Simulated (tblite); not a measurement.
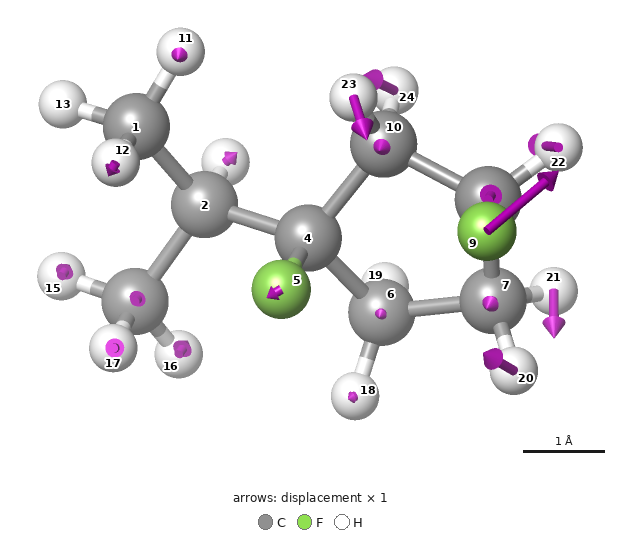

A relaxation of C8H14F2. The starting structure is drawn; purple arrows show the displacements, at their true length. The two geometries are superimposed by the best rigid fit.

Style: ball-and-stick. Shown at a tilt.

All numbers below come from GFN2-xTB geometry optimisation, gas phase (tblite 0.8.0). 

Q: Describe the change and its energy.

A: Over 114 geometry steps the energy falls by 0.196 eV. The atom that moves furthest after the best rigid fit is an F atom (1.30 Å). By element the largest moves are F 1.30 Å, H 1.10 Å, C 0.40 Å. Some distances before and after: C–F 1.346 → 1.396 Å, C–C 1.509 → 1.536 Å, C–F 1.356 → 1.378 Å, C–H 1.106 → 1.090 Å. Among the angles between lasting bonds that change: C–C–C 103.1° → 106.7°, C–C–H 109.7° → 113.2°, C–C–F 108.1° → 111.4°. Groups turn about C–C by about 50°, C–C by about 50°, C–C by about 30°. The run took 1.8 s on 1 thread of Arm Neoverse N1 (shared host).
